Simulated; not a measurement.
**GaSb₃: single-point calculation**

- system: GaSb₃ (Pm-3m, 4 atoms in the cell)
- method: DFT PBE, scalar-relativistic, plane waves, PAW, no spin polarisation

The structure was made by swapping elements on the sites of another compound; it need not be a known phase. It belongs to a series of runs on one base structure; here: Cu3Au (L1_2) type (Pm-3m, No. 221).

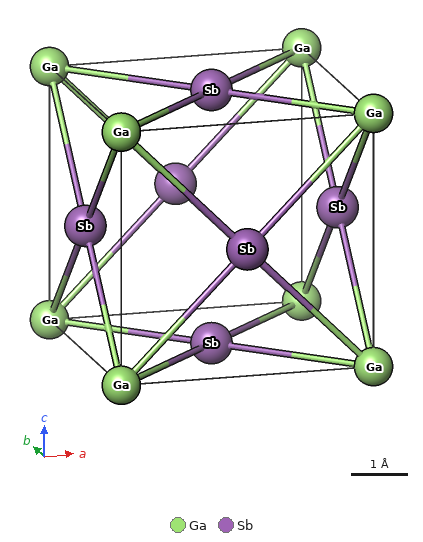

*The input geometry (ball-and-stick view of the cell of the calculation, seen slightly off an axis).*

Input file:
```yaml
crystal:
  lattice:
    - [4.6839160343, 0.0, 0.0]
    - [0.0, 4.6839160343, 0.0]
    - [0.0, 0.0, 4.6839160343]
  atoms:
    - { symbol: Ga, position: [0.0, 0.0, 0.0] }
    - { symbol: Sb, position: [0.0, 0.5, 0.5] }
    - { symbol: Sb, position: [0.5, 0.0, 0.5] }
    - { symbol: Sb, position: [0.5, 0.5, 0.0] }
basis:
  ecutwfc: 420
kpoints:
  mp_grid: { grid: [4, 4, 4] }
hamiltonian:
  xc: pbe
scf:
  occupations: { method: gaussian, width: 0.1 }
  lower_state_search: "off"
output:
  forces: true
  stress: true
  eigenvalues: true
```

Launched with:
```bash
dft run input.yaml --threads 1 --pin off --max-ram 2560MiB --backend cpu --events-out ev --progress --plain --runs-dir out
```

The program's output:
```
Engine: dft, aarch64-unknown-linux-gnu
Pseudopotentials: kind: paw
Pseudopotential: Ga, paw, valence charge 13, recommended cutoff 420 eV (normal), Ga.paw
Pseudopotential: Sb, paw, valence charge 15, recommended cutoff 420 eV (normal), Sb.paw
Functional definition: PBE
  parameter kappa = 0.804
  parameter beta = 0.06672455060314922
  exchange = pbe_x(kappa = kappa, mu = beta*pi^2/3)
  correlation = pbe_c(beta = beta)
Crystal: 4 atoms, lattice volume = 102.761 Å³
Basis set: ecut = 420 eV, 2007 PW (Γ), exchange–correlation on 64×64×64 points (8 copies of the dense FFT grid, shifted against one another)
Bands: 35, of which v1, the nominal top of the filled ones, is band 29 counted from 1 (28 counted from 0)
Symmetry: 48 space group operations
Space group: Pm-3m (ITA 221), of the structure as read, at distance tolerance 4.7e-5 Å
k-points: 10 of 64
Non-local potential: Ga, projectors of the file, l = 0: 2, l = 1: 2, l = 2: 3, l = 3: 1
Non-local potential: Sb, projectors of the file, l = 0: 2, l = 1: 2, l = 2: 2, l = 3: 2
PAW form: soft (Blöchl's): semilocal exchange-correlation on the pseudo side does not see the compensation charge
PAW one-centre angular grid: Ga, 590 points (default); XC on 64 Gauss nodes
PAW one-centre angular grid: Sb, 590 points (default); XC on 64 Gauss nodes
Initial density: superposition of atomic densities (neutral atoms: chi_scale 0, normalization atom), corrected by the library's trained network
Initial wavefunctions: pseudopotential atomic-orbital guess
Functional: x = pbe(κ = 0.804, μ = 0.2195149727645171), c = pbe(β = 0.06672455060314922)
SCF iter   1: F=—  HF=-23235.597953 eV  |F-HF|=—  |Δ(HF+E_count)|=         —  Δρ=3.91e-3  dr2=3.86e-2  ethr=1.77e-3  ⟨swp⟩=6.8  Hψ=1424  notcnv=0
preconditioner: auto → Kerker (q_TF=auto, 2.480 Å⁻¹)  [metal: Δε(μ)=0.013 eV  Ē_g=10.949 eV  σ=0.100 eV  W_gap=0.07  n_scr=26 (ndim 8)  ℏωp=19.4 eV  f_vac=0.000  D(μ)=5.38/eV (n_scr^D=56)]
SCF iter   2: F=—  HF=-23235.588021 eV  |F-HF|=—  |Δ(HF+E_count)|=   9.93e-3  Δρ=2.52e-3  dr2=1.52e-2  ethr=6.65e-5  ⟨swp⟩=2.0  Hψ=702  notcnv=0
SCF iter   3: F=—  HF=-23235.583539 eV  |F-HF|=—  |Δ(HF+E_count)|=   4.48e-3  Δρ=1.13e-3  dr2=2.09e-3  ethr=2.61e-5  ⟨swp⟩=2.0  Hψ=475  notcnv=0
SCF iter   4: F=—  HF=-23235.582574 eV  |F-HF|=—  |Δ(HF+E_count)|=   9.64e-4  Δρ=3.86e-4  dr2=9.23e-5  ethr=3.61e-6  ⟨swp⟩=2.0  Hψ=479  notcnv=0
SCF iter   5: F=—  HF=-23235.582498 eV  |F-HF|=—  |Δ(HF+E_count)|=   7.62e-5  Δρ=2.22e-4  dr2=2.74e-5  ethr=1.59e-7  ⟨swp⟩=2.3  Hψ=632  notcnv=0
SCF iter   6: F=—  HF=-23235.582498 eV  |F-HF|=—  |Δ(HF+E_count)|=   1.55e-7  Δρ=4.17e-5  dr2=1.96e-6  ethr=4.72e-8  ⟨swp⟩=2.0  Hψ=630  notcnv=0
SCF iter   7: F=—  HF=-23235.582498 eV  |F-HF|=—  |Δ(HF+E_count)|=   2.01e-7  Δρ=1.09e-5  dr2=1.99e-7  ethr=3.37e-9  ⟨swp⟩=2.0  Hψ=626  notcnv=0
SCF iter   8: F=-23235.582498 eV  HF=-23235.582498 eV  |F-HF|=6.22e-9  |Δ(HF+E_count)|=   9.89e-9  Δρ=2.47e-6  dr2=1.21e-8  ethr=1.72e-10  ⟨swp⟩=8.9  Hψ=1349  notcnv=0
SCF 1 converged in 8 iterations: F = -23235.582498 eV  dr2 = 1.21e-8
  greatest PAW one-centre occupation: 0.996 electrons in one spin orbital (limit 2), on the Sb atom at site 3 (counted from 0), in its partial waves of l = 2
```

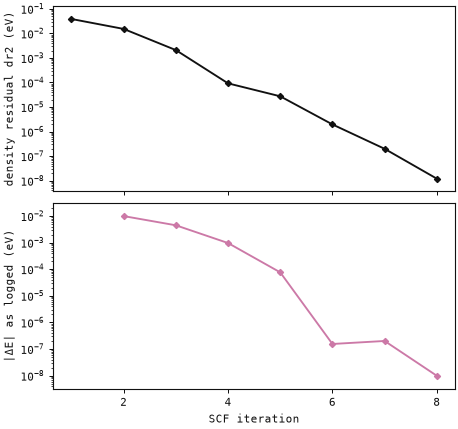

*Convergence of the self-consistent field: density residual dr2 and size of the energy change against the SCF iteration.*

The residual falls at every step.

```
SCF converged after 8 iterations
Free energy (F): -23235.582498 eV
Harris-Foulkes:  -23235.582498 eV  (|F-HF|=6.22e-9)
Internal energy: -23235.556456 eV  (E = F + TS)
E sigma→0 (E₀):  -23235.569477 eV
Entropy (-TS):   -0.026042 eV (-6.510 meV/atom)
Fermi energy:    10.826323 eV
--- Per-component energies (eV) ---
  E_band       = -486.498315
  E_kinetic    = 733.890029
  E_local      = -6193.293279  (includes V_loc(G=0)·N_el)
  E_nonlocal   = 1505.855564
  E_hartree    = 2847.885571
  E_xc         = -485.037391
  E_vxc        = -347.032395  (∫ρ·V_xc dr)
  E_paw        = -15707.458482  (= ΣΔE_a)
  E_vpaw       = -1881.691175  (= ΣTr[D̂ρ^β])
  E_aug_tail   = -0.000125  (compensation charges beyond the density's cutoff)
  E_ewald      = -5937.398342
  E_smearing   = -0.026042  (= −TS)
  E_closure    = -0.000000  (closes the sum)
  Σ components = -23235.582498   (vs F -23235.582498, Δ=0.00e0)
--- Forces (eV/Å), atoms counted from 1 ---
  atom   1  Ga    -0.00000000     0.00000000     0.00000000
  atom   2  Sb     0.00000000     0.00000000     0.00000000
  atom   3  Sb     0.00000000    -0.00000000     0.00000000
  atom   4  Sb     0.00000000    -0.00000000     0.00000000
  max |Σ_I F_I| component: 1.34e-28 eV/Å
--- Stress (GPa, compression-positive) ---
        1.438985      -0.000000      -0.000000
        0.000000       1.438985       0.000000
        0.000000       0.000000       1.438985
  P = ⅓ Tr σ = 1.4390 GPa (14.390 kbar)
--- Band table (eV; the first three rows and the last of 10) ---
  k-point 0: bands = ["-18.3830", "-18.3830", "-18.3830", "-18.3820", "-18.3080", "-18.3080", "-18.3011", "-18.3011", "-18.2767", "-18.2767", "-18.2767", "-18.2526", "-18.2526", "-18.2526", "-18.2314", "-4.1068", "-4.1068", "-4.1014", "-4.1014", "-4.1014", "-1.6630", "3.6025", "3.6025", "6.4193", "6.4193", "6.4193", "6.5483", "11.6460", "11.6460", "11.6460", "12.6089", "12.6089", "12.6089", "15.5792", "15.8680"]
  k-point 1: bands = ["-18.3818", "-18.3722", "-18.3645", "-18.3645", "-18.3166", "-18.3075", "-18.3006", "-18.2923", "-18.2781", "-18.2781", "-18.2780", "-18.2708", "-18.2708", "-18.2526", "-18.2399", "-4.1060", "-4.1040", "-4.1038", "-4.1038", "-4.1014", "-1.2609", "2.0676", "3.7127", "5.9958", "6.8680", "6.8680", "9.2471", "10.3957", "10.3957", "10.5354", "11.2288", "12.6300", "12.6300", "16.0331", "16.1997"]
  k-point 2: bands = ["-18.3804", "-18.3569", "-18.3309", "-18.3207", "-18.3207", "-18.3174", "-18.3174", "-18.3073", "-18.3000", "-18.2793", "-18.2780", "-18.2763", "-18.2763", "-18.2537", "-18.2526", "-4.1063", "-4.1063", "-4.1051", "-4.1013", "-4.1012", "-0.3948", "0.4980", "3.8343", "6.1828", "7.8245", "7.8245", "8.7625", "8.7625", "9.7694", "9.9886", "12.7508", "13.3680", "13.3680", "13.4059", "14.7608"]
  k-point 9: bands = ["-18.3570", "-18.3570", "-18.3570", "-18.3347", "-18.3347", "-18.3347", "-18.3083", "-18.3057", "-18.3057", "-18.3057", "-18.2659", "-18.2659", "-18.2439", "-18.2439", "-18.2439", "-4.1139", "-4.1139", "-4.1139", "-4.0947", "-4.0947", "1.8458", "1.8458", "1.8458", "4.8510", "5.3632", "5.7394", "5.7394", "5.7394", "14.8430", "14.8430", "15.1353", "15.1353", "15.1353", "16.7739", "16.7739"]
```

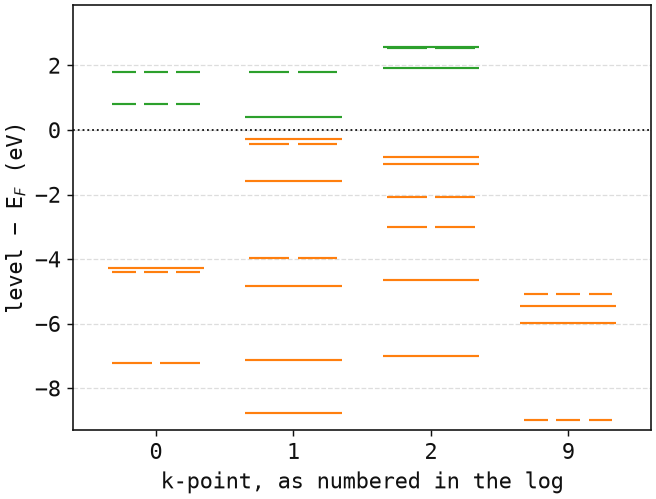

*Kohn–Sham levels near the Fermi level (dotted) at the few k-points that the log prints; levels within 0.02 eV of each other stand side by side.*

The system is metallic on the full mesh.

Results in brief:

```tsv
quantity	value
outcome	converged
space group (tolerance 0.01 Å)	Pm-3m (221)
electrons treated	58
free energy	−23235.5825 eV
Fermi energy	10.826 eV
gap on the k-point mesh	none (metallic)
pressure	1.44 GPa
largest force (length of the vector)	under 0.001 eV/Å
hardware	1 thread of Arm Neoverse V2, 24 GiB of memory available, shared host
wall time	1.9 s
peak memory	0.35 GiB
```
